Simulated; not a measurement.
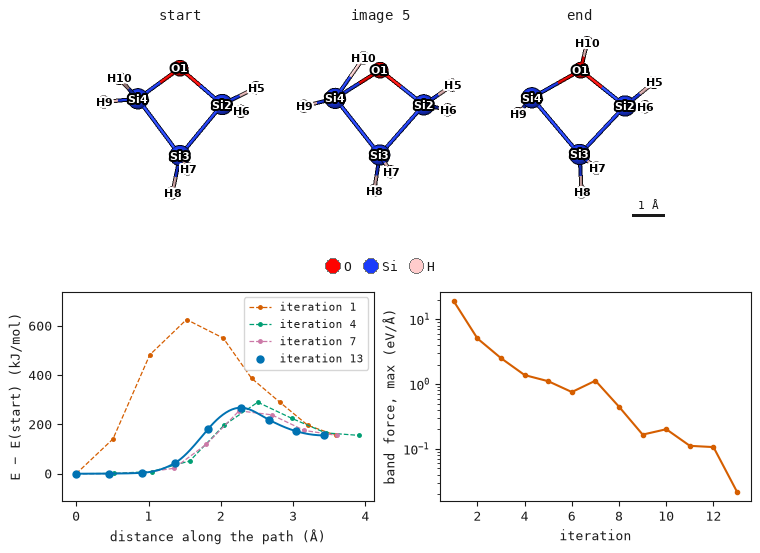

A nudged-elastic-band calculation for Si3H6O. Images are numbered from 0 (start) to 8 (end). The plot follows the band through its iterations. The picture is a ball-and-stick view, seen from a free direction.

Theory: UKS revPBE-D4/STO-3G. Settings: 7 movable images; climbing image; force threshold 0.03 eV/Å; iteration limit 60; starting path through a guess of the saddle point.

**Did the band converge, and can the barrier be trusted?**

The result is final at these settings. The band converged in 13 iterations. The largest component of the band force went from 19 to 0.022 eV/Å. The climbing image converged on the top of the path. Its vibrational analysis gives one imaginary mode (1156i cm⁻¹), as a transition state must have. The first iteration put the highest image at 625.9 kJ/mol. Forward barrier 268.1 kJ/mol, backward barrier 112.6 kJ/mol, with image 5 at the top; the reaction energy is +155.5 kJ/mol.

Limits of the set-up: STO-3G is a minimal basis, so the numbers are rough.

Wall-clock times: revPBE-D4/STO-3G vibrational analysis, 59 s; revPBE-D4/STO-3G path search (10 atoms), 2.3 min. They ran on one thread of Intel Xeon 6975P-C (Granite Rapids). The times give a sense of scale, and aren't a controlled comparison. The hosts were shared with other jobs. The program was a development build.
